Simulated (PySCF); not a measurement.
C$_{5}$H$_{9}$ClSi$_{2}$

```xyz
17

C     2.4442    1.9315   -0.3314
C     1.7918    0.6415   -0.4238
C     1.2146   -0.4305   -0.4929
Si    0.3156   -2.0111   -0.6072
C    -1.4617   -1.8222   -0.0015
Cl   -2.2843   -3.3696   -0.1725
C    -2.1313   -0.7727    0.4940
Si   -1.5422    0.9890    0.8039
H     3.3127    1.9846   -1.0060
H     2.7950    2.1237    0.6944
H     1.7464    2.7369   -0.6108
H     0.2622   -2.4779   -2.0216
H     0.9760   -3.0527    0.2299
H    -3.1804   -0.9555    0.7660
H    -1.1544    1.6957   -0.4527
H    -0.4213    1.0563    1.7865
H    -2.7169    1.7038    1.3915
```

Geometry: PBE0-D3(BJ)/def2-SVP.

Level of theory: CAM-B3LYP/def2-SVPD, SCF density, gas phase in PySCF 2.14.0.

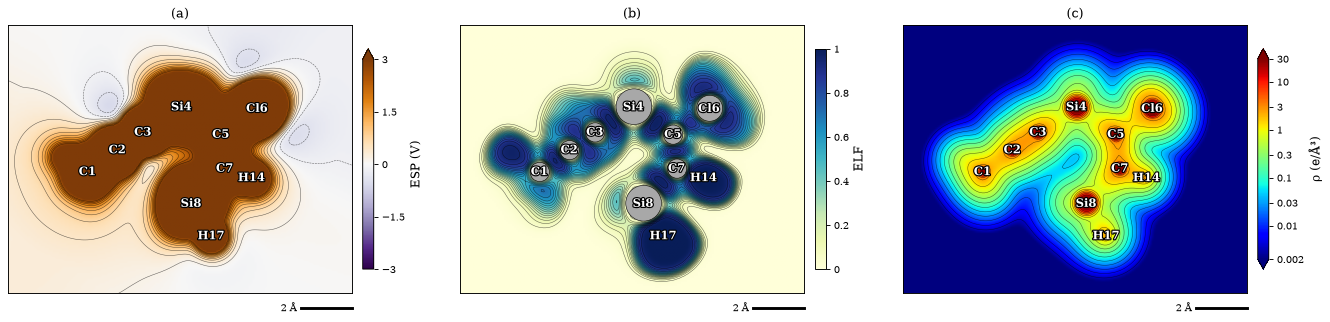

Figure 1. (a) molecular electrostatic potential; (b) electron localisation function; (c) electron density on the plane of atoms C5, C7 and Si8. Grey discs cover the atomic cores in the ELF map.

### Interpret the plot.

- Atoms in the plane: C, Si, Cl and H.
- C–C (1.22 Å): ρ at the midpoint is about 2.7 e/Å³; the ELF peaks at about 0.85 between the atoms: a multiple bond.
- C–Cl (1.76 Å): ρ is about 1.4 e/Å³ halfway; the ELF peaks at about 0.90 between the atoms (a covalent bond).
- C–Si (1.82 Å): ρ at the midpoint is about 0.97 e/Å³; the ELF peaks at about 0.95 between the atoms: a shared electron pair.
- C–H (1.10 Å): ρ at the midpoint is about 1.9 e/Å³; the ELF climbs to about 1 towards the hydrogen, as it does in any bond to H; a covalent bond by its length.
- C–C (1.34 Å): ρ is about 2.3 e/Å³ halfway; the ELF peaks at about 0.90 between the atoms: a multiple bond.
- The ELF also peaks beside Cl6, away from the bonds: lone-pair regions.
- In this plane, outside the dense part of the molecule, the potential is most negative (−0.6 V) near C3.

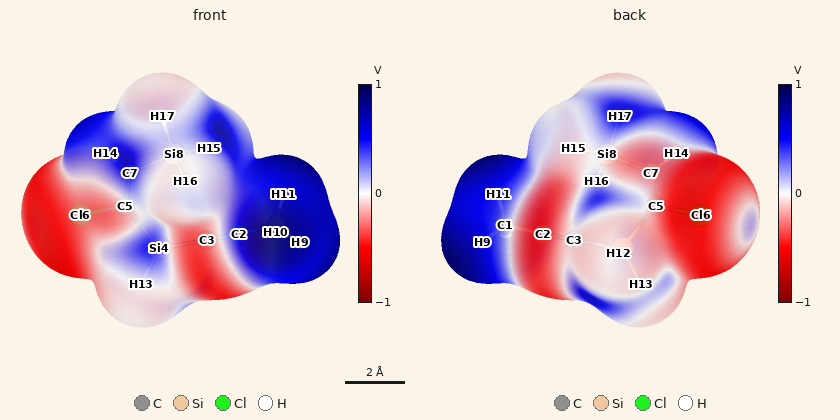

Figure 2. The electrostatic potential painted on the density surface at 0.001 e/bohr³, seen from the front and from behind; the colour scale runs from red (negative) to blue (positive).

### Where is the surface potential most negative and most positive?

The most negative region (about −0.6 V, or −14 kcal/mol for a unit charge) lies over Cl6, the most positive (about +0.9 V, or +21 kcal/mol for a unit charge) over H9, H10 and H11.

Time and hardware: the TDDFT CAM-B3LYP/def2-SVPD run behind this (17 atoms in its input) took 7.6 min of wall time on one thread of Arm Neoverse V2, with a peak memory of 1.5 GiB. The host was shared with other jobs.
